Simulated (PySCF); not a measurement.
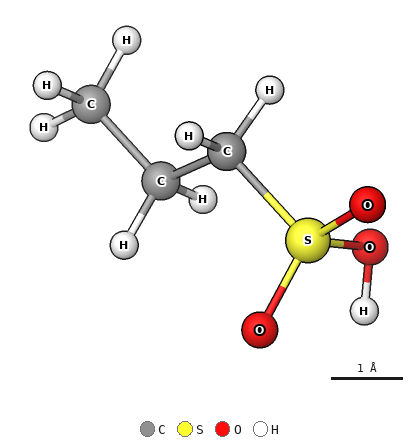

*The structure (ball-and-stick view, seen at a tilt).*

Bond lengths as drawn: C–C 1.52 Å, C–H 1.10 Å, C–S 1.78 Å, H–O 0.97 Å and O–S 1.45 to 1.63 Å.

## NMR shielding calculation of C3H8O3S

The run: NMR shielding calculation of C3H8O3S, SMILES CCCS(=O)(=O)O. Method and program: GIAO wB97X-D/pcSseg-1 NMR shielding, non-relativistic, IEF-PCM chloroform (PySCF 2.14.0).

The geometry comes from this level: PBE0-D3(BJ)/def2-SVP. Figures and captions count atoms from 1; the log counts them from 0 in places.

### The input
```
{"job": {"xc": "wB97X-D", "basis": "pcSseg-1", "solvent": "chloroform", "kind": "nmr", "pop": false}, "charge": 0, "multiplicity": 1}
C     -2.134411     0.064819     0.326862
C     -0.811617     0.220135    -0.405524
C      0.321015    -0.501121     0.300229
S      1.881156    -0.371488    -0.549689
O      2.885893    -1.073544     0.215654
O      1.693575    -0.620017    -1.971300
O      2.158894     1.228557    -0.397935
H     -2.940305     0.589086    -0.207011
H     -2.425274    -0.993530     0.412659
H     -2.083219     0.480642     1.344952
H     -0.550683     1.286752    -0.493835
H     -0.888380    -0.171518    -1.431623
H      0.150685    -1.587380     0.369431
H      0.512013    -0.124274     1.316428
H      2.226246     1.580871    -1.299034
```

The first line tells a small driver script what to run in PySCF; the rest is the geometry in Å.

Run on 1 CPU thread, shared host.

Launched with:
```bash
OMP_NUM_THREADS=1 python <driver script> task.json out
```

### Log
```
coarse grid: 13104 points
cycle   1  E = -742.4254803339  dE =  1.711e+00  |g| = 1.266e+00  |ddm| = 3.550e+00
cycle   2  E = -742.2477438788  dE =  1.777e-01  |g| = 1.673e+00  |ddm| = 1.947e+00
cycle   3  E = -742.7130629675  dE = -4.653e-01  |g| = 1.079e-01  |ddm| = 1.107e+00
cycle   4  E = -742.7145624547  dE = -1.499e-03  |g| = 6.355e-02  |ddm| = 1.016e-01
cycle   5  E = -742.7152251457  dE = -6.627e-04  |g| = 9.648e-03  |ddm| = 3.869e-02
cycle   6  E = -742.7152436228  dE = -1.848e-05  |g| = 2.953e-03  |ddm| = 9.519e-03
cycle   7  E = -742.7152458075  dE = -2.185e-06  |g| = 6.454e-04  |ddm| = 2.763e-03
final grid: 121976 points
cycle   8  E = -742.7895514436  dE = -1.815e-04  |g| = 4.883e-03  |ddm| = 3.670e-02
cycle   9  E = -742.7895533226  dE = -1.879e-06  |g| = 4.686e-03  |ddm| = 8.378e-03
cycle  10  E = -742.7895573200  dE = -3.997e-06  |g| = 1.035e-03  |ddm| = 3.426e-03
cycle  11  E = -742.7895575097  dE = -1.898e-07  |g| = 3.805e-04  |ddm| = 1.157e-03
cycle  12  E = -742.7895575435  dE = -3.379e-08  |g| = 8.800e-05  |ddm| = 4.285e-04
cycle  13  E = -742.7895575454  dE = -1.895e-09  |g| = 3.659e-05  |ddm| = 1.292e-04
cycle  14  E = -742.7895575457  dE = -2.724e-10  |g| = 1.142e-05  |ddm| = 4.091e-05
```

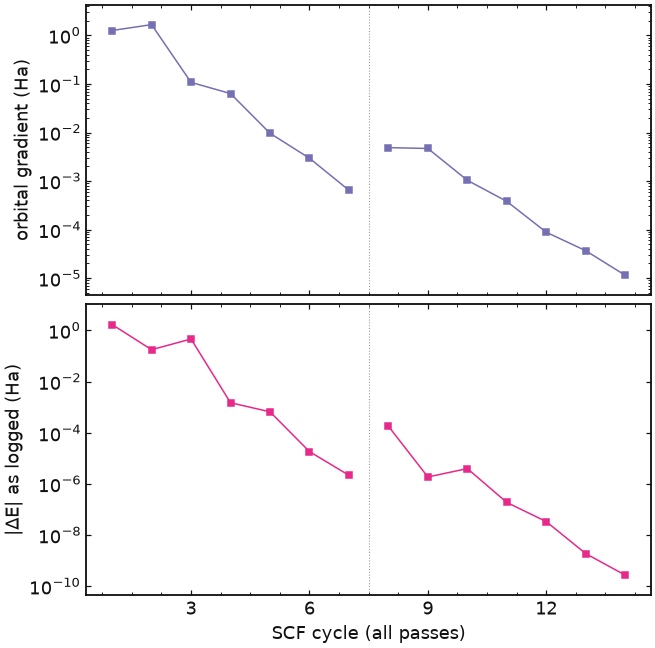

*Convergence of the self-consistent field: orbital gradient and size of the energy change against the SCF cycle. The dotted line marks the change from a coarse to the final integration grid.*

The first 7 cycles use a coarse grid, the final grid takes over at cycle 8, and the field converges after 14 cycles in all.

```
converged SCF energy = -742.7895575457

GIAO shielding tensors (ppm)
atom      isotropic    diamagn.    paramagn.     s11        s22        s33       span
  0 C      171.339     245.810     -74.471    162.714    165.018    186.285     23.571
  1 C      165.175     250.553     -85.378    152.920    169.341    173.262     20.342
  2 C      124.965     258.535    -133.569     88.922    117.307    168.667     79.745
  3 S      151.461    1050.501    -899.040     18.378    129.169    306.837    288.460
  4 O       98.539     398.786    -300.248     59.199    101.439    134.978     75.779
  5 O      108.277     402.697    -294.419     48.362    124.544    151.926    103.564
  6 O      128.501     396.512    -268.011     37.551     59.430    288.522    250.971
  7 H       30.019      28.120       1.898     25.350     27.229     37.477     12.127
  8 H       30.416      29.333       1.083     25.962     28.507     36.777     10.815
  9 H       30.411      29.631       0.780     25.893     28.537     36.804     10.911
 10 H       29.773      33.289      -3.516     24.579     30.531     34.209      9.630
 11 H       29.720      32.989      -3.270     24.263     30.398     34.497     10.234
 12 H       28.509      32.701      -4.192     24.488     29.239     31.799      7.311
 13 H       28.344      33.158      -4.814     24.500     29.106     31.425      6.925
 14 H       26.334      30.015      -3.681     21.654     22.213     35.136     13.482
```

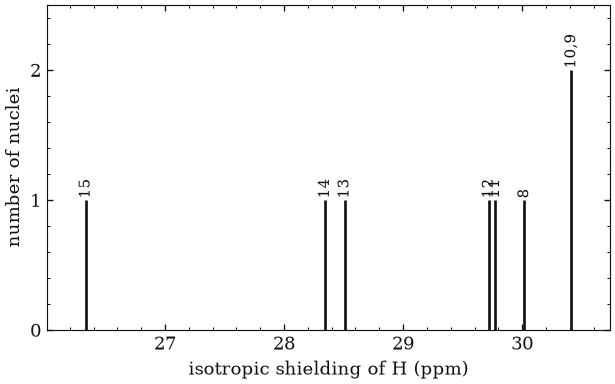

*Isotropic shieldings of the hydrogen nuclei in this fixed geometry, labelled by atom number; shielding grows to the right, so chemical shift grows to the left.*

The least shielded is H15 (26.3 ppm), the most shielded H9 (30.4 ppm).

### Key numbers

- outcome: converged
- total energy: −742.789558 hartree
- HOMO: −10.94 eV
- LUMO: 2.83 eV
- dipole moment: 4.69 D
- isotropic shielding, C: 125.0 to 171.3 ppm
- isotropic shielding, S: 151.5 ppm
- isotropic shielding, O: 98.5 to 128.5 ppm
- isotropic shielding, H: 26.3 to 30.4 ppm
- wall time: 37 s
- peak memory: 1.1 GiB

Hardware: one thread of Intel Xeon Platinum 8259CL. The machine was shared with other jobs.
